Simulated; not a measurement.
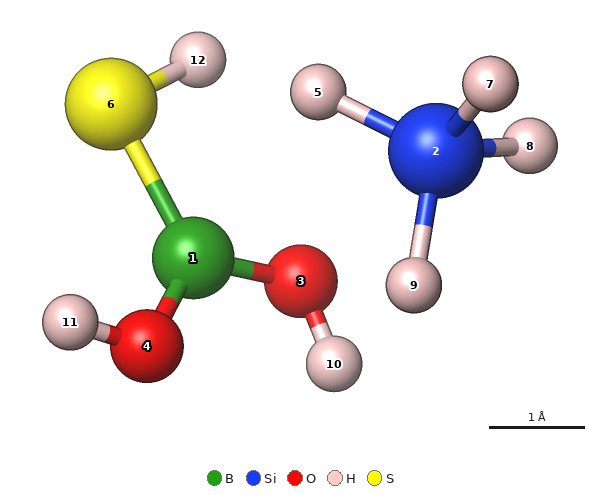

Figure 1. The starting structure (ball-and-stick view, seen at a tilt; atoms are numbered from 1 in the order of the input).

## Run report: BSiH7SO2, geometry relaxation (part 1 of 2)

The run: geometry relaxation of BSiH7SO2. Method and program: RKS PBE0-D4/def2-SVP.

It belongs to a series of runs on one base structure; here: end point B relaxed. Figures and captions count atoms from 1; the log counts them from 0 in places.

## Input
```yaml
crystal:
  periodic: [false, false, false]
  atoms:
    - { symbol: B, position_ang: [-1.35492, 0.20996, -0.011251] }
    - { symbol: Si, position_ang: [1.838051, -0.426791, 0.079752] }
    - { symbol: O, position_ang: [-0.940802, -0.268557, -1.210432] }
    - { symbol: O, position_ang: [-1.841635, -0.642561, 0.926512] }
    - { symbol: H, position_ang: [1.07727, 0.755242, 0.433326] }
    - { symbol: S, position_ang: [-1.25441, 2.046909, 0.303166] }
    - { symbol: H, position_ang: [3.141161, -0.439036, 0.815023] }
    - { symbol: H, position_ang: [2.119494, -0.454632, -1.38599] }
    - { symbol: H, position_ang: [1.085359, -1.659343, 0.46427] }
    - { symbol: H, position_ang: [-1.054218, -1.224873, -1.26827] }
    - { symbol: H, position_ang: [-2.114349, -0.223553, 1.7476] }
    - { symbol: H, position_ang: [-0.701102, 2.327335, -0.893707] }
basis:
  gaussian: { orbitals: def2-SVP }
hamiltonian:
  xc: pbe0
  dispersion: d4
relax:
  f_tol: 0.03
  max_steps: 50
```

Run on 2 threads of Arm Neoverse V2, 24 GiB of memory available, shared host.

Launch command:
```bash
dft run input.yaml --threads 2 --pin off --max-ram 3072MiB --backend cpu --events-out ev --progress --plain --runs-dir out
```

## Output
```
The last accepted step is kept in [file] (removed where the run ends without a failure and the disk answers)
Engine: dft, aarch64-unknown-linux-gnu
Functional definition: PBE0
  parameter a = 0.25
  parameter kappa = 0.804
  parameter beta = 0.06672455060314922
  exchange = (1 - a)*pbe_x(kappa = kappa, mu = beta*pi^2/3) + a*exact_x
  correlation = pbe_c(beta = beta)
1182 factors; integrals over basis functions are off by at most 3.5e-4 eV
mean field evaluation 1: about -23572.9827 eV, gradient 5.6e1 eV
mean field evaluation 2: about -23567.7765 eV, gradient 7.8e1 eV
mean field evaluation 4: about -23578.4426 eV, gradient 1.3e0 eV
mean field evaluation 8: about -23578.4911 eV, gradient 4.6e-2 eV
mean field -23578.49106465 eV, -866.4935645507 hartree, gradient 3.1e-5 eV, S^2 0.000000; 0 other end points of the search recorded, 0 dependent functions left out
the calculation of the forces begins
reference -23578.49109295 eV, -866.4935655905 hartree; 29, 29 occupied and 84, 84 virtual orbitals, 1182 factors
relax step   1: F+E_penalty+E_count = -23578.71631017 eV  Δ(F+E_penalty+E_count) = +0.000e0 eV  max|allowed force component| = 7.683e-1 eV/Å  Δτ_max = 0.0000 Å  (26 SCF iters, accepted)
these checks for a lower state are left out or cut short: starts, cluster_reference, orbital_swaps, neighbouring_geometries, increment
1182 factors; integrals over basis functions are off by at most 3.7e-4 eV
mean field evaluation 16: about -23578.3951 eV, gradient 7.0e0 eV
mean field -23578.59612621 eV, -866.4974254917 hartree, gradient 1.8e-5 eV, S^2 0.000000; 0 other end points of the search recorded, 0 dependent functions left out
[... from here on the field's lines of each further geometry are left out, up to the last ...]
relax step   2: F+E_penalty+E_count = -23578.81006555 eV  Δ(F+E_penalty+E_count) = -9.376e-2 eV  max|allowed force component| = 3.446e-1 eV/Å  Δτ_max = 0.1947 Å  (30 SCF iters, accepted)
relax step   3: F+E_penalty+E_count = -23578.79679329 eV  Δ(F+E_penalty+E_count) = +1.327e-2 eV  max|allowed force component| = 8.568e-1 eV/Å  Δτ_max = 0.2000 Å  (28 SCF iters, rejected (line search))
relax step   4: F+E_penalty+E_count = -23578.83638554 eV  Δ(F+E_penalty+E_count) = -2.632e-2 eV  max|allowed force component| = 8.813e-2 eV/Å  Δτ_max = 0.0964 Å  (29 SCF iters, accepted)
relax step   5: F+E_penalty+E_count = -23578.84400843 eV  Δ(F+E_penalty+E_count) = -7.623e-3 eV  max|allowed force component| = 8.175e-2 eV/Å  Δτ_max = 0.1000 Å  (29 SCF iters, accepted)
relax step   6: F+E_penalty+E_count = -23578.84700010 eV  Δ(F+E_penalty+E_count) = -2.992e-3 eV  max|allowed force component| = 9.187e-2 eV/Å  Δτ_max = 0.0568 Å  (29 SCF iters, accepted)
relax step   7: F+E_penalty+E_count = -23578.84213267 eV  Δ(F+E_penalty+E_count) = +4.867e-3 eV  max|allowed force component| = 4.411e-1 eV/Å  Δτ_max = 0.0216 Å  (31 SCF iters, rejected (line search))
relax step   8: F+E_penalty+E_count = -23578.84794675 eV  Δ(F+E_penalty+E_count) = -9.467e-4 eV  max|allowed force component| = 2.037e-2 eV/Å  Δτ_max = 0.0105 Å  (32 SCF iters, accepted)
relax step   9: F+E_penalty+E_count = -23578.85063433 eV  Δ(F+E_penalty+E_count) = -2.688e-3 eV  max|allowed force component| = 1.188e-1 eV/Å  Δτ_max = 0.0975 Å  (29 SCF iters, accepted)
relax step  10: F+E_penalty+E_count = -23578.85169018 eV  Δ(F+E_penalty+E_count) = -1.056e-3 eV  max|allowed force component| = 9.685e-2 eV/Å  Δτ_max = 0.0594 Å  (30 SCF iters, accepted)
relax step  11: F+E_penalty+E_count = -23578.85300293 eV  Δ(F+E_penalty+E_count) = -1.313e-3 eV  max|allowed force component| = 4.464e-2 eV/Å  Δτ_max = 0.0640 Å  (30 SCF iters, accepted)
relax step  12: F+E_penalty+E_count = -23578.85388504 eV  Δ(F+E_penalty+E_count) = -8.821e-4 eV  max|allowed force component| = 6.546e-2 eV/Å  Δτ_max = 0.0622 Å  (29 SCF iters, accepted)
relax step  13: F+E_penalty+E_count = -23578.85468287 eV  Δ(F+E_penalty+E_count) = -7.978e-4 eV  max|allowed force component| = 9.227e-2 eV/Å  Δτ_max = 0.0827 Å  (30 SCF iters, accepted)
relax step  14: F+E_penalty+E_count = -23578.85529051 eV  Δ(F+E_penalty+E_count) = -6.076e-4 eV  max|allowed force component| = 8.438e-2 eV/Å  Δτ_max = 0.0570 Å  (30 SCF iters, accepted)
relax step  15: F+E_penalty+E_count = -23578.85580172 eV  Δ(F+E_penalty+E_count) = -5.112e-4 eV  max|allowed force component| = 7.747e-2 eV/Å  Δτ_max = 0.0729 Å  (29 SCF iters, accepted)
relax step  16: F+E_penalty+E_count = -23578.85630358 eV  Δ(F+E_penalty+E_count) = -5.019e-4 eV  max|allowed force component| = 6.131e-2 eV/Å  Δτ_max = 0.0350 Å  (30 SCF iters, accepted)
relax step  17: F+E_penalty+E_count = -23578.85673607 eV  Δ(F+E_penalty+E_count) = -4.325e-4 eV  max|allowed force component| = 3.659e-2 eV/Å  Δτ_max = 0.0420 Å  (30 SCF iters, accepted)
relax step  18: F+E_penalty+E_count = -23578.85699822 eV  Δ(F+E_penalty+E_count) = -2.622e-4 eV  max|allowed force component| = 1.890e-2 eV/Å  Δτ_max = 0.0642 Å  (29 SCF iters, accepted)
relax step  19: F+E_penalty+E_count = -23578.85711300 eV  Δ(F+E_penalty+E_count) = -1.148e-4 eV  max|allowed force component| = 3.286e-2 eV/Å  Δτ_max = 0.0750 Å  (30 SCF iters, accepted)
the calculation of the forces begins
reference -23578.65681481 eV, -866.4996557566 hartree; 29, 29 occupied and 84, 84 virtual orbitals, 1182 factors
relax step  20: F+E_penalty+E_count = -23578.85718488 eV  Δ(F+E_penalty+E_count) = -7.188e-5 eV  max|allowed force component| = 1.371e-2 eV/Å  Δτ_max = 0.0074 Å  (24 SCF iters, accepted)
1182 factors; integrals over basis functions are off by at most 3.4e-4 eV
mean field evaluation 160: about -23578.6568 eV, gradient 1.1e-3 eV
```

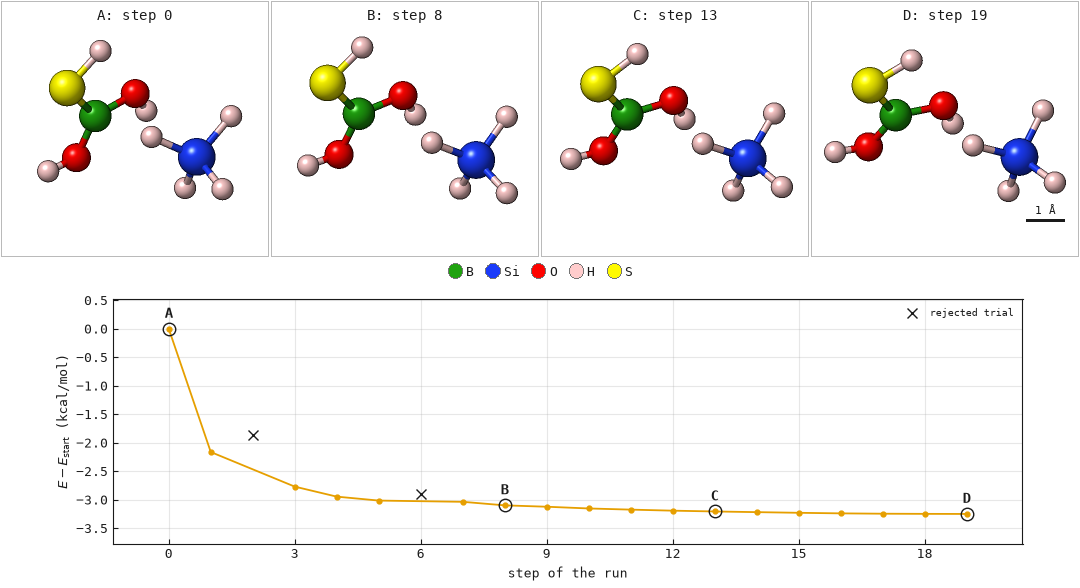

Figure 2. Frames of the relaxation (ball-and-stick view, seen at a tilt) above the curves, on which the letters mark them (the first geometry is step 0 here and step 1 in the log).

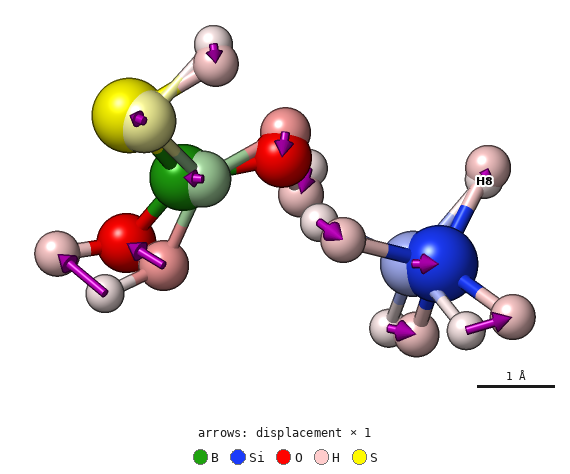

Figure 3. Start (faint) and end (solid) with the displacements as pink arrows, at true length (ball-and-stick view, seen at a tilt). The two geometries are laid on each other by the best rigid fit. Over 19 geometry steps the energy falls by 3.25 kcal/mol. The largest force component goes from 0.77 to 0.014 eV/Å. The line search rejected the trial steps at points 2, 6 (counted from 0) and went back. The largest move after the best rigid fit is that of H11, 0.93 Å. Largest moves by element: H 0.93 Å, O 0.65 Å, Si 0.37 Å, B 0.28 Å, S 0.26 Å. Among the contacts that change: Si2–H5 1.449 → 1.491 Å, B1–S6 1.866 → 1.828 Å. (Atoms are counted from 1 in the order of the input.)

```
mean field -23578.65678564 eV, -866.4996546846 hartree, gradient 1.3e-5 eV, S^2 0.000000; 1 other end points of the search recorded, 0 dependent functions left out
the calculation of the forces begins
reference -23578.65681481 eV, -866.4996557566 hartree; 29, 29 occupied and 84, 84 virtual orbitals, 1182 factors
Total energy: -23578.85721405 eV, -866.5070202929 hartree
Atom 0 at    -1.628107     0.239427     0.049280 Å, force    -0.000424    -0.003294     0.000192 eV/Å
Atom 1 at     2.195366    -0.452676    -0.021516 Å, force     0.000165    -0.000656    -0.001054 eV/Å
Atom 2 at    -0.853767    -0.368738    -0.888075 Å, force    -0.006716    -0.002119     0.006886 eV/Å
Atom 3 at    -2.467452    -0.514661     0.809324 Å, force    -0.007612     0.006967     0.009436 eV/Å
Atom 4 at     1.556747     0.751597     0.583782 Å, force     0.001805    -0.006020    -0.003297 eV/Å
Atom 5 at    -1.511149     2.050765     0.262369 Å, force     0.005610     0.007462    -0.004910 eV/Å
Atom 6 at     3.623462    -0.519493     0.417705 Å, force    -0.005706    -0.000136    -0.002028 eV/Å
Atom 7 at     2.152135    -0.374028    -1.510446 Å, force     0.000270     0.000953     0.008636 eV/Å
Atom 8 at     1.501463    -1.690469     0.445532 Å, force     0.003475     0.005875    -0.002535 eV/Å
Atom 9 at    -1.009343    -1.320741    -0.906284 Å, force     0.002981    -0.000258    -0.002865 eV/Å
Atom 10 at    -2.980161    -0.021014     1.455712 Å, force     0.011407    -0.006916    -0.013705 eV/Å
Atom 11 at    -0.579294     2.220131    -0.697384 Å, force    -0.005257    -0.001856     0.005242 eV/Å
Dipole moment:    -0.208841    -0.162832     0.055515 e Å
```

## Trajectory as extended XYZ (Å, eV, eV/Å), 20 frames, from step=1 to step=20
```
12
Properties=species:S:1:pos:R:3:forces:R:3 step=1 energy=-23578.71631
B    -1.3549    0.2100   -0.0113   -0.1717   0.7232   0.0963
Si    1.8381   -0.4268    0.0798    0.6800  -0.7683  -0.2183
O    -0.9408   -0.2686   -1.2104   -0.0034   0.0124  -0.0148
O    -1.8416   -0.6426    0.9265   -0.0086   0.0124   0.0142
H     1.0773    0.7552    0.4333   -0.2205   0.5838   0.2371
S    -1.2544    2.0469    0.3032   -0.2704  -0.5569  -0.1184
H     3.1412   -0.4390    0.8150   -0.0038   0.0086   0.0002
H     2.1195   -0.4546   -1.3860   -0.0016   0.0038   0.0031
H     1.0854   -1.6593    0.4643   -0.0004  -0.0012   0.0018
H    -1.0542   -1.2249   -1.2683    0.0036  -0.0120   0.0030
H    -2.1143   -0.2236    1.7476   -0.0015  -0.0026   0.0004
H    -0.7011    2.3273   -0.8937   -0.0018  -0.0032  -0.0046
12
Properties=species:S:1:pos:R:3:forces:R:3 step=2 energy=-23578.81007
B    -1.4840    0.2546   -0.0324    0.3100   0.2813   0.2068
Si    1.9644   -0.4860    0.0770    0.0905  -0.1819  -0.0266
O    -1.0087   -0.2273   -1.2102   -0.1110  -0.1076  -0.0407
O    -1.8907   -0.6155    0.9311   -0.1652   0.0391  -0.0892
H     1.2187    0.7281    0.4606   -0.1042   0.2298   0.0679
S    -1.4426    2.0797    0.2658   -0.0307  -0.3446  -0.2510
H     3.2597   -0.4920    0.8188    0.0570  -0.0655  -0.0404
H     2.2098   -0.4938   -1.3951    0.0366  -0.0148   0.0175
H     1.1757   -1.6970    0.4623    0.0379   0.0061  -0.0161
H    -1.0579   -1.1929   -1.2479    0.0034   0.1569   0.0396
H    -2.1692   -0.2023    1.7528   -0.0036   0.0043   0.0063
H    -0.7754    2.3445   -0.8828   -0.1207  -0.0033   0.1258
12
Properties=species:S:1:pos:R:3:forces:R:3 step=3 energy=-23578.79679 accepted=F
B    -1.5055    0.2714   -0.0066   -0.8568  -0.1103  -0.3931
Si    2.1215   -0.5086    0.1019    0.0237  -0.0860  -0.0815
O    -1.1270   -0.2061   -1.2230    0.3515   0.1808   0.2077
O    -2.0532   -0.5932    0.8987    0.3942   0.1693   0.0860
H     1.3962    0.7315    0.4942   -0.0030   0.0317   0.0235
S    -1.5413    2.0822    0.2516    0.2077  -0.0186   0.1300
H     3.4426   -0.5702    0.7978   -0.0216   0.0154   0.0047
H     2.3462   -0.5244   -1.3747   -0.0143   0.0124   0.0256
H     1.3171   -1.7074    0.4902   -0.0076   0.0252   0.0033
H    -1.2086   -1.1629   -1.2657   -0.0214  -0.1753   0.0056
H    -2.2724   -0.1865    1.7423   -0.0435  -0.0377  -0.0120
H    -0.9157    2.3743   -0.9066   -0.0089  -0.0068   0.0005
12
Properties=species:S:1:pos:R:3:forces:R:3 step=4 energy=-23578.83639
B    -1.5016    0.2655   -0.0221   -0.0854   0.0195   0.0112
Si    2.0324   -0.4977    0.0834    0.0067  -0.0393  -0.0193
O    -1.0422   -0.2179   -1.2057    0.0481  -0.0082   0.0234
O    -1.9675   -0.6035    0.9180    0.0401   0.0681  -0.0427
H     1.3016    0.7371    0.4774   -0.0033   0.0439   0.0180
S    -1.4948    2.0779    0.2587    0.0573  -0.0877  -0.0881
H     3.3421   -0.5386    0.8000    0.0177  -0.0267  -0.0152
H     2.2672   -0.5070   -1.3904    0.0084  -0.0003   0.0100
H     1.2317   -1.7001    0.4681    0.0112   0.0127  -0.0035
H    -1.0994   -1.1805   -1.2419   -0.0019   0.0234   0.0233
H    -2.2279   -0.1914    1.7462   -0.0274  -0.0024   0.0075
H    -0.8416    2.3563   -0.8917   -0.0718  -0.0031   0.0755
12
Properties=species:S:1:pos:R:3:forces:R:3 step=5 energy=-23578.84401
B    -1.5392    0.2798   -0.0180    0.0817  -0.0720  -0.0024
Si    2.0853   -0.5173    0.0781   -0.0652   0.0299  -0.0151
O    -1.0261   -0.2083   -1.1790   -0.0145   0.0239   0.0341
O    -2.0100   -0.5899    0.9186   -0.0001   0.0790  -0.0059
H     1.3844    0.7324    0.4933    0.0257  -0.0042   0.0028
S    -1.5520    2.0892    0.2543    0.0058  -0.0180  -0.0605
H     3.4007   -0.6023    0.7801    0.0108  -0.0218  -0.0085
H     2.3060   -0.5135   -1.3977    0.0100   0.0021   0.0057
H     1.2546   -1.7022    0.4513    0.0161   0.0010   0.0062
H    -1.0622   -1.1720   -1.2037   -0.0131   0.0118   0.0175
H    -2.3051   -0.1760    1.7350   -0.0217  -0.0179  -0.0301
H    -0.9365    2.3803   -0.9123   -0.0356  -0.0139   0.0562
```

Cost: the PBE0-D4/def2-SVP relaxation behind this (12 atoms in its input) needed 54 s (wall time) on 2 threads of Arm Neoverse V2. The machine was shared, and the program was a development build.
